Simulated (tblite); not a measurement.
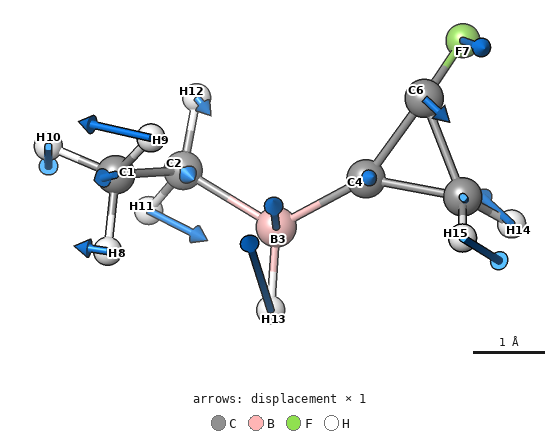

A relaxation of C5H8BF (charge +1, multiplicity 2). The starting structure is drawn; blue arrows show the displacements, at their true length. The two geometries are superimposed by the best rigid fit.

The picture is a ball-and-stick view, seen at a tilt.

Theory: tblite 0.8.0, GFN2-xTB geometry optimisation, gas phase. 

> Atoms of which element are displaced furthest, and by how much?

Hydrogen: up to 2.40 Å, against 1.55 Å for fluorine.

> Describe the change and its energy.

After 181 geometry steps the energy has fallen by 195.7 kJ/mol. An H atom moves most after the best rigid fit: 2.40 Å. By element the largest moves are H 2.40 Å, F 1.55 Å, B 1.16 Å, C 0.96 Å. Near-neighbour distances that change, for instance: C–C 1.486 → 1.344 Å, C–F 1.381 → 1.281 Å, B–C 1.563 → 1.486 Å, C–C 1.504 → 1.445 Å. Bond angles that change, for instance: C–C–F 117.2° → 146.7°, C–C–F 117.0° → 146.3°, C–C–B 108.2° → 118.0°. Among other motions, torsion angles change about B–C by about 105°, B–C by about 65°.

The GFN2-xTB geometry optimisation behind this (15 atoms in its input) took 1.1 s of wall time on one thread of Arm Neoverse V1, with a peak memory of 0.17 GiB. The host was shared, so the time is rough.
